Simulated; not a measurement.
## K3RbCl4 (Rb on 25 % of the K sites, one arrangement): spectral function in the small cell's zone

Aim: the bands of K3RbCl4 (Rb on 25 % of the K sites, one arrangement) unfolded onto the small cell's zone, to see what the second element does to them.

Method: DFT, LDA, plane-wave PAW, default files, scalar-relativistic.

The structure was built from a prototype and need not be the compound's stable phase.

### 1. Set-up

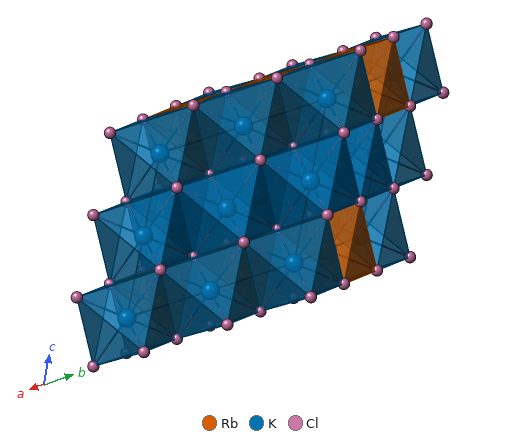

The starting structure, seen slightly off an axis (rubidium orange, potassium blue, chlorine pink). Some periodic images of atoms are drawn too.

Structure file:

```cif
data_structure
_symmetry_space_group_name_H-M 'P 1'
_symmetry_Int_Tables_number 1
_cell_length_a 8.9897
_cell_length_b 8.9897
_cell_length_c 8.9897
_cell_angle_alpha 60.000
_cell_angle_beta 120.000
_cell_angle_gamma 120.000
_cell_volume 513.72
loop_
_atom_site_label
_atom_site_type_symbol
_atom_site_fract_x
_atom_site_fract_y
_atom_site_fract_z
_atom_site_occupancy
Rb1 Rb 0.50000 0.00000 0.00000 1
Rb2 Rb 0.50000 0.50000 0.00000 1
K3 K 0.50000 0.00000 0.50000 1
K4 K 0.50000 0.50000 0.50000 1
K5 K 0.00000 0.00000 0.00000 1
K6 K 0.00000 0.50000 0.00000 1
K7 K 0.00000 0.00000 0.50000 1
K8 K 0.00000 0.50000 0.50000 1
Cl9 Cl 0.25000 0.25000 0.25000 1
Cl10 Cl 0.25000 0.75000 0.25000 1
Cl11 Cl 0.25000 0.25000 0.75000 1
Cl12 Cl 0.25000 0.75000 0.75000 1
Cl13 Cl 0.75000 0.25000 0.25000 1
Cl14 Cl 0.75000 0.75000 0.25000 1
Cl15 Cl 0.75000 0.25000 0.75000 1
Cl16 Cl 0.75000 0.75000 0.75000 1
```

### 2. Relaxing the atoms

Atoms near a foreign or missing neighbour move off the ideal sites, so they are relaxed first.

input.yaml

```yaml
crystal:
  lattice:
    - [0.0, -6.356705, -6.356705]
    - [6.356705, 6.356705, 0.0]
    - [6.356705, 0.0, 6.356705]
  atoms:
    - { symbol: Rb, position: [0.5, 0.0, 0.0] }
    - { symbol: Rb, position: [0.5, 0.5, 0.0] }
    - { symbol: K, position: [0.5, 0.0, 0.5] }
    - { symbol: K, position: [0.5, 0.5, 0.5] }
    - { symbol: K, position: [0.0, 0.0, 0.0] }
    - { symbol: K, position: [0.0, 0.5, 0.0] }
    - { symbol: K, position: [0.0, 0.0, 0.5] }
    - { symbol: K, position: [0.0, 0.5, 0.5] }
    - { symbol: Cl, position: [0.25, 0.25, 0.25] }
    - { symbol: Cl, position: [0.25, 0.75, 0.25] }
    - { symbol: Cl, position: [0.25, 0.25, 0.75] }
    - { symbol: Cl, position: [0.25, 0.75, 0.75] }
    - { symbol: Cl, position: [0.75, 0.25, 0.25] }
    - { symbol: Cl, position: [0.75, 0.75, 0.25] }
    - { symbol: Cl, position: [0.75, 0.25, 0.75] }
    - { symbol: Cl, position: [0.75, 0.75, 0.75] }
kpoints:
  mp_grid: { grid: [4, 4, 4] }
scf:
  occupations: { method: fermi_dirac, width: 0.02 }
  n_extra_bands: 13
hamiltonian:
  xc: lda
  pseudopotentials: { kind: paw }
output:
  forces: true
relax:
  f_tol: 0.04
  max_steps: 40
```

The run is started by

```console
dft run input.yaml --threads 4 --pin off --max-ram 12288MiB --backend cpu --events-out ev --progress --plain --runs-dir out
```

Numbers of over 12 decimals in the logs are rounded to 6 here.

The log of the run:

```text
scf.n_extra_bands = 13 over 64 filled bands (N_el = 128.0): the run solves 77 bands
Engine: dft, x86_64-unknown-linux-gnu
Pseudopotentials: kind: paw
Pseudopotential: Rb, paw, valence charge 9, recommended cutoff 420 eV (normal), Rb.paw
Pseudopotential: K, paw, valence charge 9, recommended cutoff 420 eV (normal), K.paw
Pseudopotential: Cl, paw, valence charge 7, recommended cutoff 420 eV (normal), Cl.paw
Functional definition: SPW92
  exchange = slater_x
  correlation = pw_c
Crystal: 16 atoms, lattice volume = 513.720 Å³
Basis set: ecut = 420 eV, 9985 PW (Γ)
Bands: 77, of which v1, the nominal top of the filled ones, is band 64 counted from 1 (63 counted from 0)
Symmetry: 16 space group operations
Space group: Cmmm (ITA 65), of the structure as read, at distance tolerance 8.0e-5 Å
k-points: 18 of 64
Non-local potential: Rb, projectors of the file, l = 0: 3, l = 1: 2, l = 2: 2
Non-local potential: K, projectors of the file, l = 0: 3, l = 1: 2, l = 2: 2
Non-local potential: Cl, projectors of the file, l = 0: 2, l = 1: 2, l = 2: 2
PAW form: soft (Blöchl's): semilocal exchange-correlation on the pseudo side does not see the compensation charge
PAW frozen core: Rb, regenerated for the run's functional, and the local potential with it (the file was generated under x = pbe(κ = 0.804, μ = 0.219515), c = pbe(β = 0.066725))
PAW frozen core: K, regenerated for the run's functional, and the local potential with it (the file was generated under x = pbe(κ = 0.804, μ = 0.219515), c = pbe(β = 0.066725))
PAW frozen core: Cl, regenerated for the run's functional, and the local potential with it (the file was generated under x = pbe(κ = 0.804, μ = 0.219515), c = pbe(β = 0.066725))
PAW one-centre angular grid: Rb, 110 points (default); XC on 64 Gauss nodes
PAW one-centre angular grid: K, 110 points (default); XC on 64 Gauss nodes
PAW one-centre angular grid: Cl, 110 points (default); XC on 64 Gauss nodes
Initial density: superposition of atomic densities (neutral atoms: chi_scale 0, normalization atom), corrected by the library's trained network
Initial wavefunctions: pseudopotential atomic-orbital guess
Functional: x = slater, c = lda
SCF iter   1: F=—  HF=-23702.925825 eV  |F-HF|=—  |Δ(HF+E_count)|=         —  Δρ=6.11e-3  dr2=2.00e-1  ethr=1.77e-3  ⟨swp⟩=7.0  Hψ=5986  notcnv=0  defer=24
preconditioner: auto → Resta (q_TF=auto, 2.164 Å⁻¹)  ε∞=2.7  [insulator: Δε(μ)=4.572 eV  Ē_g=13.157 eV  σ=0.020 eV  W_gap=1.00  n_scr=88 (ndim 8)  ℏωp=17.3 eV  f_vac=0.084  D(μ)=0.00/eV (n_scr^D=0)  ε∞_Penn≈2.7]
SCF iter   2: F=—  HF=-23702.870456 eV  |F-HF|=—  |Δ(HF+E_count)|=   5.54e-2  Δρ=2.98e-3  dr2=3.27e-2  ethr=1.57e-4  ⟨swp⟩=2.0  Hψ=2036  notcnv=0  defer=143
SCF iter   3: F=—  HF=-23702.860441 eV  |F-HF|=—  |Δ(HF+E_count)|=   1.00e-2  Δρ=6.61e-4  dr2=2.24e-3  ethr=2.56e-5  ⟨swp⟩=2.2  Hψ=2034  notcnv=0  defer=144
SCF iter   4: F=—  HF=-23702.860124 eV  |F-HF|=—  |Δ(HF+E_count)|=   3.17e-4  Δρ=1.07e-4  dr2=5.06e-5  ethr=1.75e-6  ⟨swp⟩=2.2  Hψ=1652  notcnv=0  defer=144
iter 5 did not close the SCF: its close was put off for the readings that it lacked (scf_convergence_deferred on its scf_iter line)
SCF iter   5: F=-23702.860173 eV  HF=-23702.860171 eV  |F-HF|=1.90e-6  |Δ(HF+E_count)|=   4.72e-5  Δρ=2.12e-5  dr2=2.44e-6  ethr=3.96e-8  ⟨swp⟩=2.0  Hψ=1595  notcnv=0  defer=144
SCF iter   6: F=-23702.860173 eV  HF=-23702.860173 eV  |F-HF|=1.15e-7  |Δ(HF+E_count)|=   2.27e-6  Δρ=3.96e-6  dr2=7.16e-8  ethr=1.91e-9  ⟨swp⟩=1.9  Hψ=4116  notcnv=0
SCF 1 converged in 6 iterations: F = -23702.860173 eV  dr2 = 7.16e-8
  greatest PAW one-centre occupation: 0.985 electrons in one spin orbital (limit 2), on the K atom at site 7 (counted from 0), in its partial waves of l = 0
relax step   1: F+E_penalty+E_count = -23702.86017313 eV  Δ(F+E_penalty+E_count) = +0.000e0 eV  max|allowed force component| = 1.412e-1 eV/Å  Δτ_max = 0.0000 Å  (6 SCF iters, dr2 threshold 4.00e-5 eV, accepted)
Initial density: handed on by an earlier stage of this run
Initial wavefunctions: those handed on with the density
iter 1 solved again at ethr=1.49e-5 eV; its pass at ethr=3.10e-3 eV (dr2=1.91e-2 eV) is discarded
SCF iter   1: F=—  HF=-23702.911592 eV  |F-HF|=—  |Δ(HF+E_count)|=         —  Δρ=2.03e-3  dr2=2.26e-2  ethr=1.49e-5  ⟨swp⟩=2.3  Hψ=4116  notcnv=0  defer=132
preconditioner: auto → Resta (q_TF=auto, 2.164 Å⁻¹)  ε∞=2.7  [insulator: Δε(μ)=4.683 eV  Ē_g=13.229 eV  σ=0.020 eV  W_gap=1.00  n_scr=88 (ndim 8)  ℏωp=17.3 eV  f_vac=0.074  D(μ)=0.00/eV (n_scr^D=0)  ε∞_Penn≈2.7]
SCF iter   2: F=—  HF=-23702.905218 eV  |F-HF|=—  |Δ(HF+E_count)|=   6.37e-3  Δρ=8.64e-4  dr2=2.26e-3  ethr=1.49e-5  ⟨swp⟩=2.0  Hψ=1697  notcnv=0  defer=132
SCF iter   3: F=—  HF=-23702.904684 eV  |F-HF|=—  |Δ(HF+E_count)|=   5.34e-4  Δρ=2.47e-4  dr2=2.09e-4  ethr=1.76e-6  ⟨swp⟩=2.0  Hψ=1686  notcnv=0  defer=132
SCF iter   4: F=—  HF=-23702.904629 eV  |F-HF|=—  |Δ(HF+E_count)|=   5.44e-5  Δρ=2.06e-5  dr2=3.02e-6  ethr=1.64e-7  ⟨swp⟩=2.2  Hψ=1656  notcnv=0  defer=132
SCF iter   5: F=—  HF=-23702.903857 eV  |F-HF|=—  |Δ(HF+E_count)|=   7.73e-4  Δρ=4.26e-6  dr2=9.42e-8  ethr=7.81e-11  ⟨swp⟩=3.6  Hψ=5597  notcnv=0
SCF iter   6: F=-23702.903857 eV  HF=-23702.903857 eV  |F-HF|=1.05e-8  |Δ(HF+E_count)|=   5.60e-8  Δρ=1.71e-6  dr2=1.89e-8  ethr=7.36e-11  ⟨swp⟩=2.0  Hψ=4762  notcnv=0
SCF 2 converged in 6 iterations: F = -23702.903857 eV  dr2 = 1.89e-8
relax step   2: F+E_penalty+E_count = -23702.90385686 eV  Δ(F+E_penalty+E_count) = -4.368e-2 eV  max|allowed force component| = 1.710e-2 eV/Å  Δτ_max = 0.0655 Å  (6 SCF iters, accepted)
SCF converged after 6 iterations
Free energy (F): -23702.903857 eV
Harris-Foulkes:  -23702.903857 eV  (|F-HF|=1.05e-8)
Internal energy: -23702.903857 eV  (E = F + TS)
E sigma→0 (E₀):  -23702.903857 eV
Fermi energy:    3.028629 eV
--- Per-component energies (eV) ---
  E_band       = -1022.179549
  E_kinetic    = 3197.173196
  E_local      = -6647.220898  (includes V_loc(G=0)·N_el)
  E_nonlocal   = 688.140341
  E_hartree    = 2107.733448
  E_xc         = -1904.740016
  E_vxc        = -2227.526012  (∫ρ·V_xc dr)
  E_paw        = -14505.142723  (= ΣΔE_a)
  E_vpaw       = -248.210394  (= ΣTr[D̂ρ^β])
  E_aug_tail   = 0.000770  (compensation charges beyond the density's cutoff)
  E_ewald      = -6642.459426
  E_core_change = 3.611452  (= ΣΔE_core)
  E_smearing   = -0.000000  (= −TS)
  E_closure    = 0.000000  (closes the sum)
  Σ components = -23702.903857   (vs F -23702.903857, Δ=0.00e0)
--- Forces (eV/Å), atoms counted from 1 ---
  atom   1  Rb    -0.00000000     0.00000000     0.00000000
  atom   2  Rb    -0.00000000     0.00000000     0.00000000
  atom   3  K      0.00000000    -0.00000000    -0.00000000
  atom   4  K      0.00000000     0.00000000     0.00000000
  atom   5  K      0.00000000     0.00000000    -0.00000000
  atom   6  K      0.00000000     0.00000000    -0.00000000
  atom   7  K      0.00000000     0.00000000     0.00000000
  atom   8  K      0.00000000     0.00000000    -0.00000000
  atom   9  Cl    -0.00000000    -0.00000000     0.01507667
  atom  10  Cl     0.00000000    -0.00000000     0.01507667
  atom  11  Cl    -0.01710090     0.01710090     0.00000000
  atom  12  Cl    -0.01710090     0.01710090     0.00000000
  atom  13  Cl     0.01710090    -0.01710090     0.00000000
  atom  14  Cl     0.01710090    -0.01710090     0.00000000
  atom  15  Cl    -0.00000000     0.00000000    -0.01507667
  atom  16  Cl     0.00000000    -0.00000000    -0.01507667
  max |Σ_I F_I| component: 7.02e-18 eV/Å
--- Relaxed structure (2 steps of the walk, 2 accepted, 0 SCFs on fresh bases) ---
  F+E_penalty+E_count = -23702.90385686 eV   max|allowed force component| = 1.710e-2 eV/Å
  atoms:
    - { symbol: Rb, position: [0.500000, 0.0, 0.0] }
    - { symbol: Rb, position: [0.500000, 0.500000, 0.0] }
    - { symbol: K, position: [0.500000, -1.023362423600439e-19, 0.500000] }
    - { symbol: K, position: [0.500000, 0.500000, 0.500000] }
    - { symbol: K, position: [0, 0, 1.7056040393340644e-19] }
    - { symbol: K, position: [-1.0233624236004391e-19, 0.500000, 1.0233624236004391e-19] }
    - { symbol: K, position: [0.0, 0.0, 0.500000] }
    - { symbol: K, position: [0.0, 0.500000, 0.500000] }
    - { symbol: Cl, position: [0.246364, 0.246364, 0.253636] }
    - { symbol: Cl, position: [0.246364, 0.746364, 0.253636] }
    - { symbol: Cl, position: [0.242711, 0.250000, 0.742711] }
    - { symbol: Cl, position: [0.242711, 0.75, 0.742711] }
    - { symbol: Cl, position: [0.757289, 0.25, 0.257289] }
    - { symbol: Cl, position: [0.757289, 0.75, 0.257289] }
    - { symbol: Cl, position: [0.753636, 0.253636, 0.746364] }
    - { symbol: Cl, position: [0.753636, 0.753636, 0.746364] }
```

Wall time 24 s (4 threads of Intel Xeon Platinum 8488C (Sapphire Rapids), shared host); peak memory 1.6 GiB.

The steps of the relaxation:

| step | energy less that of the first step (eV) | largest force component (eV/Å) |
| --- | --- | --- |
| 1 | 0.0000 | 0.1412 |
| 2 | -0.0437 | 0.0171 |

Forces are held to the 16 operations that the run works with; a distortion that breaks them can't arise in this run.

The atoms that moved most (Å):

| atom | dx | dy | dz | length |
| --- | --- | --- | --- | --- |
| Cl11 | -0.046 | 0.046 | 0.000 | 0.066 |
| Cl13 | 0.046 | -0.046 | 0.000 | 0.066 |
| Cl12 | -0.046 | 0.046 | 0.000 | 0.066 |
| Cl14 | 0.046 | -0.046 | 0.000 | 0.066 |
| Cl16 | 0.000 | 0.000 | -0.046 | 0.046 |
| Cl15 | 0.000 | 0.000 | -0.046 | 0.046 |
| Cl10 | 0.000 | 0.000 | 0.046 | 0.046 |
| Cl9 | 0.000 | 0.000 | 0.046 | 0.046 |

Numbers from this step:

```yaml
free_energy: -23702.9039 eV
fermi_energy: 3.029 eV
gap_by_band_count: 4.686 eV
symmetry_operations: 16
```

The relaxation ends 2.7 meV an atom lower, with a largest force component of 0.017 eV/Å.

(Part 1 of 2 ends here.)

[Logs are printed without paths, hosts, clocks, repeated set-up lines and the standing remarks that a program may print on its own settings, such as how far it seeks lower states.]

[Hosts, paths, dates, database ids (printed as entryN), source tags and the programs' standing remarks are cut or masked in the printed files.]

[Maps of the electrostatic potential energy from the program leave out the sawtooth potential of an applied field or a dipole correction, so their vacuum need not be flat; work functions include it.]
